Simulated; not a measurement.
## ZrH4Cl2O2: molecular dynamics (part 1 of 5)

The run: molecular dynamics of ZrH4Cl2O2. Method and program: RKS PBE-D4/def2-SVP.

It belongs to a series of runs on one base structure; here: dynamics from the highest image of the converged band. Figures and captions count atoms from 1; the log counts them from 0 in places.

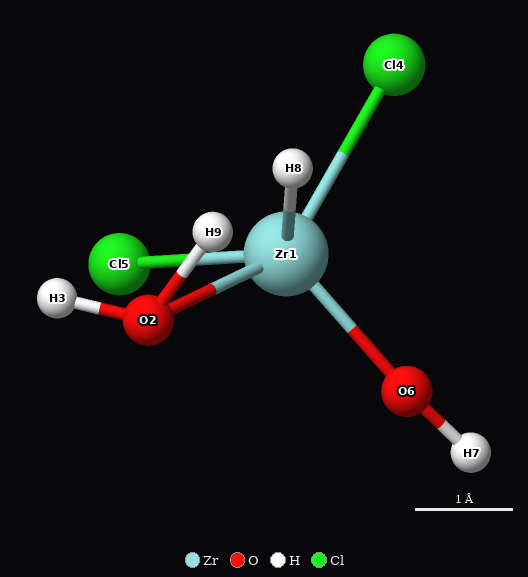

The starting structure (ball-and-stick view, seen at a tilt; atoms are numbered from 1 in the order of the input). Sticks mark near contacts.

**Input file**
```yaml
crystal:
  periodic: [false, false, false]
  atoms:
    - { symbol: Zr, position_ang: [0.038794, 0.062711, 0.077829] }
    - { symbol: O, position_ang: [-0.488987, 0.73992, 2.083034] }
    - { symbol: H, position_ang: [-0.782942, 1.662824, 2.211967] }
    - { symbol: Cl, position_ang: [1.757912, 0.255009, -1.543142] }
    - { symbol: Cl, position_ang: [-1.53615, 1.61072, -0.810231] }
    - { symbol: O, position_ang: [-0.54045, -1.745231, 0.073991] }
    - { symbol: H, position_ang: [-0.869378, -2.612466, -0.205352] }
    - { symbol: H, position_ang: [1.55344, 0.305546, 1.402979] }
    - { symbol: H, position_ang: [0.719361, 0.632168, 1.979725] }
basis:
  gaussian: { orbitals: def2-SVP }
hamiltonian:
  xc: pbe
  dispersion: d4
md:
  timestep: 0.5
  n_steps: 200
  ensemble: nve
  temperature: 100.0
  initial_velocities: maxwell_boltzmann
  seed: 5556
```

Hardware: 4 threads of Arm Neoverse V1, 24 GiB of memory available, shared host.

Run as:
```bash
dft run input.yaml --threads 4 --pin off --max-ram 5120MiB --backend cpu --events-out ev --progress --plain --runs-dir out
```

**The program's output**
```
Engine: dft, aarch64-unknown-linux-gnu
Functional definition: PBE
  parameter kappa = 0.804
  parameter beta = 0.06672455060314922
  exchange = pbe_x(kappa = kappa, mu = beta*pi^2/3)
  correlation = pbe_c(beta = beta)
1186 factors; their error is unknown
mean field evaluation 1: about -30455.0935 eV, gradient 7.8e1 eV
mean field evaluation 2: about -30264.6991 eV, gradient 2.8e2 eV
mean field evaluation 4: about -30463.4207 eV, gradient 3.0e1 eV
mean field evaluation 8: about -30465.8741 eV, gradient 4.0e-1 eV
mean field evaluation 16: about -30465.8300 eV, gradient 1.8e-3 eV
mean field -30465.83001343 eV, -1119.5986025122 hartree, gradient 3.9e-5 eV, S^2 0.000000; 0 other end points of the search recorded, 0 dependent functions left out
the calculation of the forces begins
reference -30465.83010136 eV, -1119.5986057438 hartree; 33, 33 occupied and 82, 82 virtual orbitals, 1186 factors
md step     0: t =     0.00 fs  T =   100.0 K  F+E_penalty+E_count = -30466.06764795 eV  E_kin = 0.090482 eV  conserved = -30465.97716595 eV  (30 SCF iters)
these checks for a lower state are left out or cut short: starts, cluster_reference, orbital_swaps, neighbouring_geometries, increment
1186 factors; their error is unknown
mean field -30465.82869501 eV, -1119.5985540612 hartree, gradient 1.4e-5 eV, S^2 0.000000; 0 other end points of the search recorded, 0 dependent functions left out
the calculation of the forces begins
reference -30465.82878296 eV, -1119.5985572933 hartree; 33, 33 occupied and 82, 82 virtual orbitals, 1186 factors
md step     1: t =     0.50 fs  T =    98.5 K  F+E_penalty+E_count = -30466.06627194 eV  E_kin = 0.089144 eV  conserved = -30465.97712800 eV  (33 SCF iters, 3 dispersion substeps)
[... from here on the SCF iterations and repeated set-up lines of each step are left out, up to the last step ...]
md step     2: t =     1.00 fs  T =    94.8 K  F+E_penalty+E_count = -30466.06284042 eV  E_kin = 0.085819 eV  conserved = -30465.97702092 eV  (33 SCF iters, 3 dispersion substeps)
md step     3: t =     1.50 fs  T =    90.8 K  F+E_penalty+E_count = -30466.05901421 eV  E_kin = 0.082114 eV  conserved = -30465.97690052 eV  (33 SCF iters, 3 dispersion substeps)
md step     4: t =     2.00 fs  T =    88.2 K  F+E_penalty+E_count = -30466.05664417 eV  E_kin = 0.079808 eV  conserved = -30465.97683653 eV  (33 SCF iters, 3 dispersion substeps)
md step     5: t =     2.50 fs  T =    88.2 K  F+E_penalty+E_count = -30466.05671202 eV  E_kin = 0.079845 eV  conserved = -30465.97686751 eV  (32 SCF iters, 3 dispersion substeps)
md step     6: t =     3.00 fs  T =    90.4 K  F+E_penalty+E_count = -30466.05875103 eV  E_kin = 0.081778 eV  conserved = -30465.97697267 eV  (33 SCF iters, 3 dispersion substeps)
md step     7: t =     3.50 fs  T =    92.9 K  F+E_penalty+E_count = -30466.06115628 eV  E_kin = 0.084069 eV  conserved = -30465.97708754 eV  (33 SCF iters, 3 dispersion substeps)
md step     8: t =     4.00 fs  T =    94.0 K  F+E_penalty+E_count = -30466.06215698 eV  E_kin = 0.085008 eV  conserved = -30465.97714848 eV  (33 SCF iters, 3 dispersion substeps)
md step     9: t =     4.50 fs  T =    92.5 K  F+E_penalty+E_count = -30466.06079286 eV  E_kin = 0.083664 eV  conserved = -30465.97712886 eV  (33 SCF iters, 3 dispersion substeps)
md step    10: t =     5.00 fs  T =    88.7 K  F+E_penalty+E_count = -30466.05734296 eV  E_kin = 0.080298 eV  conserved = -30465.97704534 eV  (33 SCF iters, 3 dispersion substeps)
md step    11: t =     5.50 fs  T =    84.2 K  F+E_penalty+E_count = -30466.05308939 eV  E_kin = 0.076149 eV  conserved = -30465.97694061 eV  (33 SCF iters, 3 dispersion substeps)
md step    12: t =     6.00 fs  T =    80.5 K  F+E_penalty+E_count = -30466.04966178 eV  E_kin = 0.072801 eV  conserved = -30465.97686047 eV  (33 SCF iters, 3 dispersion substeps)
md step    13: t =     6.50 fs  T =    79.0 K  F+E_penalty+E_count = -30466.04831670 eV  E_kin = 0.071480 eV  conserved = -30465.97683671 eV  (32 SCF iters, 3 dispersion substeps)
md step    14: t =     7.00 fs  T =    80.2 K  F+E_penalty+E_count = -30466.04942996 eV  E_kin = 0.072552 eV  conserved = -30465.97687826 eV  (33 SCF iters, 3 dispersion substeps)
md step    15: t =     7.50 fs  T =    83.3 K  F+E_penalty+E_count = -30466.05235286 eV  E_kin = 0.075384 eV  conserved = -30465.97696893 eV  (33 SCF iters, 3 dispersion substeps)
md step    16: t =     8.00 fs  T =    86.9 K  F+E_penalty+E_count = -30466.05567116 eV  E_kin = 0.078599 eV  conserved = -30465.97707168 eV  (32 SCF iters, 3 dispersion substeps)
md step    17: t =     8.50 fs  T =    89.1 K  F+E_penalty+E_count = -30466.05779893 eV  E_kin = 0.080660 eV  conserved = -30465.97713895 eV  (31 SCF iters, 3 dispersion substeps)
md step    18: t =     9.00 fs  T =    89.1 K  F+E_penalty+E_count = -30466.05771983 eV  E_kin = 0.080587 eV  conserved = -30465.97713324 eV  (31 SCF iters, 3 dispersion substeps)
md step    19: t =     9.50 fs  T =    86.8 K  F+E_penalty+E_count = -30466.05555590 eV  E_kin = 0.078506 eV  conserved = -30465.97705012 eV  (32 SCF iters, 3 dispersion substeps)
md step    20: t =    10.00 fs  T =    83.6 K  F+E_penalty+E_count = -30466.05261361 eV  E_kin = 0.075684 eV  conserved = -30465.97692983 eV  (32 SCF iters, 3 dispersion substeps)
md step    21: t =    10.50 fs  T =    81.7 K  F+E_penalty+E_count = -30466.05075128 eV  E_kin = 0.073910 eV  conserved = -30465.97684083 eV  (32 SCF iters, 3 dispersion substeps)
md step    22: t =    11.00 fs  T =    82.3 K  F+E_penalty+E_count = -30466.05133547 eV  E_kin = 0.074498 eV  conserved = -30465.97683747 eV  (33 SCF iters, 3 dispersion substeps)
md step    23: t =    11.50 fs  T =    85.7 K  F+E_penalty+E_count = -30466.05442213 eV  E_kin = 0.077500 eV  conserved = -30465.97692205 eV  (33 SCF iters, 3 dispersion substeps)
md step    24: t =    12.00 fs  T =    90.3 K  F+E_penalty+E_count = -30466.05872315 eV  E_kin = 0.081680 eV  conserved = -30465.97704305 eV  (33 SCF iters, 3 dispersion substeps)
md step    25: t =    12.50 fs  T =    94.2 K  F+E_penalty+E_count = -30466.06237602 eV  E_kin = 0.085243 eV  conserved = -30465.97713294 eV  (34 SCF iters, 3 dispersion substeps)
md step    26: t =    13.00 fs  T =    96.0 K  F+E_penalty+E_count = -30466.06397530 eV  E_kin = 0.086826 eV  conserved = -30465.97714922 eV  (34 SCF iters, 3 dispersion substeps)
md step    27: t =    13.50 fs  T =    95.2 K  F+E_penalty+E_count = -30466.06323981 eV  E_kin = 0.086148 eV  conserved = -30465.97709222 eV  (34 SCF iters, 3 dispersion substeps)
md step    28: t =    14.00 fs  T =    92.9 K  F+E_penalty+E_count = -30466.06103072 eV  E_kin = 0.084035 eV  conserved = -30465.97699537 eV  (34 SCF iters, 3 dispersion substeps)
md step    29: t =    14.50 fs  T =    90.6 K  F+E_penalty+E_count = -30466.05884687 eV  E_kin = 0.081943 eV  conserved = -30465.97690379 eV  (34 SCF iters, 3 dispersion substeps)
md step    30: t =    15.00 fs  T =    89.8 K  F+E_penalty+E_count = -30466.05812036 eV  E_kin = 0.081265 eV  conserved = -30465.97685514 eV  (34 SCF iters, 3 dispersion substeps)
md step    31: t =    15.50 fs  T =    91.5 K  F+E_penalty+E_count = -30466.05961735 eV  E_kin = 0.082749 eV  conserved = -30465.97686810 eV  (33 SCF iters, 3 dispersion substeps)
md step    32: t =    16.00 fs  T =    95.3 K  F+E_penalty+E_count = -30466.06313854 eV  E_kin = 0.086201 eV  conserved = -30465.97693765 eV  (33 SCF iters, 3 dispersion substeps)
md step    33: t =    16.50 fs  T =   100.1 K  F+E_penalty+E_count = -30466.06760139 eV  E_kin = 0.090566 eV  conserved = -30465.97703577 eV  (34 SCF iters, 3 dispersion substeps)
md step    34: t =    17.00 fs  T =   104.3 K  F+E_penalty+E_count = -30466.07148902 eV  E_kin = 0.094370 eV  conserved = -30465.97711884 eV  (34 SCF iters, 3 dispersion substeps)
md step    35: t =    17.50 fs  T =   106.5 K  F+E_penalty+E_count = -30466.07353711 eV  E_kin = 0.096393 eV  conserved = -30465.97714369 eV  (34 SCF iters, 3 dispersion substeps)
md step    36: t =    18.00 fs  T =   106.4 K  F+E_penalty+E_count = -30466.07339781 eV  E_kin = 0.096308 eV  conserved = -30465.97709029 eV  (34 SCF iters, 3 dispersion substeps)
md step    37: t =    18.50 fs  T =   104.9 K  F+E_penalty+E_count = -30466.07192871 eV  E_kin = 0.094949 eV  conserved = -30465.97697997 eV  (33 SCF iters, 3 dispersion substeps)
md step    38: t =    19.00 fs  T =   103.9 K  F+E_penalty+E_count = -30466.07084339 eV  E_kin = 0.093971 eV  conserved = -30465.97687222 eV  (34 SCF iters, 3 dispersion substeps)
md step    39: t =    19.50 fs  T =   105.0 K  F+E_penalty+E_count = -30466.07179887 eV  E_kin = 0.094968 eV  conserved = -30465.97683078 eV  (34 SCF iters, 3 dispersion substeps)
md step    40: t =    20.00 fs  T =   108.9 K  F+E_penalty+E_count = -30466.07542959 eV  E_kin = 0.098549 eV  conserved = -30465.97688064 eV  (34 SCF iters, 3 dispersion substeps)
md step    41: t =    20.50 fs  T =   114.9 K  F+E_penalty+E_count = -30466.08096878 eV  E_kin = 0.103978 eV  conserved = -30465.97699088 eV  (33 SCF iters, 3 dispersion substeps)
md step    42: t =    21.00 fs  T =   121.2 K  F+E_penalty+E_count = -30466.08671609 eV  E_kin = 0.109619 eV  conserved = -30465.97709696 eV  (34 SCF iters, 3 dispersion substeps)
md step    43: t =    21.50 fs  T =   125.8 K  F+E_penalty+E_count = -30466.09101349 eV  E_kin = 0.113869 eV  conserved = -30465.97714429 eV  (33 SCF iters, 3 dispersion substeps)
md step    44: t =    22.00 fs  T =   128.2 K  F+E_penalty+E_count = -30466.09309056 eV  E_kin = 0.115974 eV  conserved = -30465.97711653 eV  (34 SCF iters, 3 dispersion substeps)
md step    45: t =    22.50 fs  T =   128.5 K  F+E_penalty+E_count = -30466.09334130 eV  E_kin = 0.116307 eV  conserved = -30465.97703470 eV  (34 SCF iters, 3 dispersion substeps)
md step    46: t =    23.00 fs  T =   128.3 K  F+E_penalty+E_count = -30466.09301265 eV  E_kin = 0.116072 eV  conserved = -30465.97694056 eV  (34 SCF iters, 3 dispersion substeps)
md step    47: t =    23.50 fs  T =   129.0 K  F+E_penalty+E_count = -30466.09356249 eV  E_kin = 0.116687 eV  conserved = -30465.97687535 eV  (34 SCF iters, 3 dispersion substeps)
md step    48: t =    24.00 fs  T =   131.7 K  F+E_penalty+E_count = -30466.09600843 eV  E_kin = 0.119143 eV  conserved = -30465.97686566 eV  (34 SCF iters, 3 dispersion substeps)
md step    49: t =    24.50 fs  T =   136.6 K  F+E_penalty+E_count = -30466.10050189 eV  E_kin = 0.123586 eV  conserved = -30465.97691634 eV  (34 SCF iters, 3 dispersion substeps)
md step    50: t =    25.00 fs  T =   142.8 K  F+E_penalty+E_count = -30466.10625187 eV  E_kin = 0.129243 eV  conserved = -30465.97700863 eV  (34 SCF iters, 3 dispersion substeps)
md step    51: t =    25.50 fs  T =   148.9 K  F+E_penalty+E_count = -30466.11182656 eV  E_kin = 0.134722 eV  conserved = -30465.97710455 eV  (34 SCF iters, 3 dispersion substeps)
md step    52: t =    26.00 fs  T =   153.2 K  F+E_penalty+E_count = -30466.11575749 eV  E_kin = 0.138599 eV  conserved = -30465.97715839 eV  (34 SCF iters, 3 dispersion substeps)
md step    53: t =    26.50 fs  T =   154.8 K  F+E_penalty+E_count = -30466.11724639 eV  E_kin = 0.140108 eV  conserved = -30465.97713798 eV  (34 SCF iters, 3 dispersion substeps)
md step    54: t =    27.00 fs  T =   154.3 K  F+E_penalty+E_count = -30466.11664892 eV  E_kin = 0.139603 eV  conserved = -30465.97704603 eV  (34 SCF iters, 3 dispersion substeps)
md step    55: t =    27.50 fs  T =   153.0 K  F+E_penalty+E_count = -30466.11540933 eV  E_kin = 0.138481 eV  conserved = -30465.97692796 eV  (34 SCF iters, 3 dispersion substeps)
md step    56: t =    28.00 fs  T =   153.1 K  F+E_penalty+E_count = -30466.11535202 eV  E_kin = 0.138502 eV  conserved = -30465.97685050 eV  (34 SCF iters, 3 dispersion substeps)
md step    57: t =    28.50 fs  T =   155.6 K  F+E_penalty+E_count = -30466.11766568 eV  E_kin = 0.140806 eV  conserved = -30465.97685933 eV  (33 SCF iters, 3 dispersion substeps)
md step    58: t =    29.00 fs  T =   160.6 K  F+E_penalty+E_count = -30466.12221588 eV  E_kin = 0.145269 eV  conserved = -30465.97694694 eV  (34 SCF iters, 3 dispersion substeps)
md step    59: t =    29.50 fs  T =   166.4 K  F+E_penalty+E_count = -30466.12765547 eV  E_kin = 0.150596 eV  conserved = -30465.97705939 eV  (34 SCF iters, 3 dispersion substeps)
md step    60: t =    30.00 fs  T =   171.4 K  F+E_penalty+E_count = -30466.13223750 eV  E_kin = 0.155103 eV  conserved = -30465.97713445 eV  (34 SCF iters, 3 dispersion substeps)
md step    61: t =    30.50 fs  T =   174.2 K  F+E_penalty+E_count = -30466.13476997 eV  E_kin = 0.157632 eV  conserved = -30465.97713811 eV  (34 SCF iters, 3 dispersion substeps)
md step    62: t =    31.00 fs  T =   174.7 K  F+E_penalty+E_count = -30466.13515730 eV  E_kin = 0.158081 eV  conserved = -30465.97707602 eV  (34 SCF iters, 3 dispersion substeps)
md step    63: t =    31.50 fs  T =   173.9 K  F+E_penalty+E_count = -30466.13433344 eV  E_kin = 0.157351 eV  conserved = -30465.97698225 eV  (33 SCF iters, 3 dispersion substeps)
md step    64: t =    32.00 fs  T =   173.3 K  F+E_penalty+E_count = -30466.13374424 eV  E_kin = 0.156845 eV  conserved = -30465.97689921 eV  (34 SCF iters, 3 dispersion substeps)
md step    65: t =    32.50 fs  T =   174.4 K  F+E_penalty+E_count = -30466.13468210 eV  E_kin = 0.157821 eV  conserved = -30465.97686111 eV  (33 SCF iters, 3 dispersion substeps)
md step    66: t =    33.00 fs  T =   177.8 K  F+E_penalty+E_count = -30466.13774146 eV  E_kin = 0.160858 eV  conserved = -30465.97688372 eV  (34 SCF iters, 3 dispersion substeps)
md step    67: t =    33.50 fs  T =   183.0 K  F+E_penalty+E_count = -30466.14256717 eV  E_kin = 0.165607 eV  conserved = -30465.97695980 eV  (34 SCF iters, 3 dispersion substeps)
md step    68: t =    34.00 fs  T =   188.9 K  F+E_penalty+E_count = -30466.14797294 eV  E_kin = 0.170913 eV  conserved = -30465.97705987 eV  (34 SCF iters, 3 dispersion substeps)
md step    69: t =    34.50 fs  T =   193.7 K  F+E_penalty+E_count = -30466.15241264 eV  E_kin = 0.175273 eV  conserved = -30465.97714004 eV  (34 SCF iters, 3 dispersion substeps)
md step    70: t =    35.00 fs  T =   196.2 K  F+E_penalty+E_count = -30466.15466827 eV  E_kin = 0.177509 eV  conserved = -30465.97715917 eV  (34 SCF iters, 3 dispersion substeps)
md step    71: t =    35.50 fs  T =   196.0 K  F+E_penalty+E_count = -30466.15447862 eV  E_kin = 0.177377 eV  conserved = -30465.97710180 eV  (34 SCF iters, 3 dispersion substeps)
md step    72: t =    36.00 fs  T =   194.3 K  F+E_penalty+E_count = -30466.15275626 eV  E_kin = 0.175762 eV  conserved = -30465.97699438 eV  (34 SCF iters, 3 dispersion substeps)
md step    73: t =    36.50 fs  T =   192.6 K  F+E_penalty+E_count = -30466.15116403 eV  E_kin = 0.174267 eV  conserved = -30465.97689728 eV  (34 SCF iters, 3 dispersion substeps)
md step    74: t =    37.00 fs  T =   192.7 K  F+E_penalty+E_count = -30466.15119165 eV  E_kin = 0.174323 eV  conserved = -30465.97686869 eV  (32 SCF iters, 3 dispersion substeps)
md step    75: t =    37.50 fs  T =   194.9 K  F+E_penalty+E_count = -30466.15327732 eV  E_kin = 0.176353 eV  conserved = -30465.97692470 eV  (34 SCF iters, 3 dispersion substeps)
md step    76: t =    38.00 fs  T =   198.4 K  F+E_penalty+E_count = -30466.15656486 eV  E_kin = 0.179536 eV  conserved = -30465.97702891 eV  (34 SCF iters, 3 dispersion substeps)
md step    77: t =    38.50 fs  T =   201.5 K  F+E_penalty+E_count = -30466.15944952 eV  E_kin = 0.182330 eV  conserved = -30465.97711997 eV  (32 SCF iters, 3 dispersion substeps)
md step    78: t =    39.00 fs  T =   202.6 K  F+E_penalty+E_count = -30466.16050858 eV  E_kin = 0.183357 eV  conserved = -30465.97715172 eV  (34 SCF iters, 3 dispersion substeps)
md step    79: t =    39.50 fs  T =   201.3 K  F+E_penalty+E_count = -30466.15922178 eV  E_kin = 0.182107 eV  conserved = -30465.97711450 eV  (34 SCF iters, 3 dispersion substeps)
md step    80: t =    40.00 fs  T =   198.0 K  F+E_penalty+E_count = -30466.15614121 eV  E_kin = 0.179110 eV  conserved = -30465.97703142 eV  (34 SCF iters, 3 dispersion substeps)
md step    81: t =    40.50 fs  T =   194.1 K  F+E_penalty+E_count = -30466.15254783 eV  E_kin = 0.175607 eV  conserved = -30465.97694119 eV  (34 SCF iters, 3 dispersion substeps)
md step    82: t =    41.00 fs  T =   191.2 K  F+E_penalty+E_count = -30466.14984949 eV  E_kin = 0.172969 eV  conserved = -30465.97688069 eV  (34 SCF iters, 3 dispersion substeps)
md step    83: t =    41.50 fs  T =   190.2 K  F+E_penalty+E_count = -30466.14899520 eV  E_kin = 0.172122 eV  conserved = -30465.97687319 eV  (34 SCF iters, 3 dispersion substeps)
md step    84: t =    42.00 fs  T =   191.4 K  F+E_penalty+E_count = -30466.15010272 eV  E_kin = 0.173181 eV  conserved = -30465.97692185 eV  (34 SCF iters, 3 dispersion substeps)
md step    85: t =    42.50 fs  T =   193.9 K  F+E_penalty+E_count = -30466.15241053 eV  E_kin = 0.175403 eV  conserved = -30465.97700769 eV  (33 SCF iters, 3 dispersion substeps)
md step    86: t =    43.00 fs  T =   196.2 K  F+E_penalty+E_count = -30466.15458429 eV  E_kin = 0.177491 eV  conserved = -30465.97709375 eV  (34 SCF iters, 3 dispersion substeps)
md step    87: t =    43.50 fs  T =   196.9 K  F+E_penalty+E_count = -30466.15530375 eV  E_kin = 0.178167 eV  conserved = -30465.97713682 eV  (34 SCF iters, 3 dispersion substeps)
md step    88: t =    44.00 fs  T =   195.4 K  F+E_penalty+E_count = -30466.15392414 eV  E_kin = 0.176814 eV  conserved = -30465.97710998 eV  (34 SCF iters, 3 dispersion substeps)
md step    89: t =    44.50 fs  T =   192.1 K  F+E_penalty+E_count = -30466.15087808 eV  E_kin = 0.173856 eV  conserved = -30465.97702224 eV  (33 SCF iters, 3 dispersion substeps)
md step    90: t =    45.00 fs  T =   188.5 K  F+E_penalty+E_count = -30466.14751863 eV  E_kin = 0.170597 eV  conserved = -30465.97692177 eV  (34 SCF iters, 3 dispersion substeps)
md step    91: t =    45.50 fs  T =   186.2 K  F+E_penalty+E_count = -30466.14537832 eV  E_kin = 0.168509 eV  conserved = -30465.97686970 eV  (34 SCF iters, 3 dispersion substeps)
md step    92: t =    46.00 fs  T =   186.1 K  F+E_penalty+E_count = -30466.14524687 eV  E_kin = 0.168348 eV  conserved = -30465.97689846 eV  (32 SCF iters, 3 dispersion substeps)
md step    93: t =    46.50 fs  T =   187.5 K  F+E_penalty+E_count = -30466.14668403 eV  E_kin = 0.169695 eV  conserved = -30465.97698904 eV  (34 SCF iters, 3 dispersion substeps)
md step    94: t =    47.00 fs  T =   189.2 K  F+E_penalty+E_count = -30466.14830457 eV  E_kin = 0.171218 eV  conserved = -30465.97708624 eV  (34 SCF iters, 3 dispersion substeps)
md step    95: t =    47.50 fs  T =   189.5 K  F+E_penalty+E_count = -30466.14860825 eV  E_kin = 0.171470 eV  conserved = -30465.97713805 eV  (34 SCF iters, 3 dispersion substeps)
md step    96: t =    48.00 fs  T =   187.5 K  F+E_penalty+E_count = -30466.14678087 eV  E_kin = 0.169657 eV  conserved = -30465.97712365 eV  (33 SCF iters, 3 dispersion substeps)
md step    97: t =    48.50 fs  T =   183.4 K  F+E_penalty+E_count = -30466.14302942 eV  E_kin = 0.165972 eV  conserved = -30465.97705708 eV  (34 SCF iters, 3 dispersion substeps)
md step    98: t =    49.00 fs  T =   178.4 K  F+E_penalty+E_count = -30466.13838424 eV  E_kin = 0.161412 eV  conserved = -30465.97697200 eV  (33 SCF iters, 3 dispersion substeps)
md step    99: t =    49.50 fs  T =   173.8 K  F+E_penalty+E_count = -30466.13418034 eV  E_kin = 0.157276 eV  conserved = -30465.97690411 eV  (34 SCF iters, 3 dispersion substeps)
md step   100: t =    50.00 fs  T =   170.9 K  F+E_penalty+E_count = -30466.13148846 eV  E_kin = 0.154608 eV  conserved = -30465.97688013 eV  (34 SCF iters, 3 dispersion substeps)
md step   101: t =    50.50 fs  T =   170.0 K  F+E_penalty+E_count = -30466.13069444 eV  E_kin = 0.153786 eV  conserved = -30465.97690853 eV  (34 SCF iters, 3 dispersion substeps)
md step   102: t =    51.00 fs  T =   170.6 K  F+E_penalty+E_count = -30466.13135543 eV  E_kin = 0.154377 eV  conserved = -30465.97697842 eV  (34 SCF iters, 3 dispersion substeps)
```

The PBE-D4/def2-SVP dynamics run behind this (9 atoms in its input) needed 5 min of wall time on 4 threads of Arm Neoverse V1. The machine was shared with other jobs. The program was a development build.
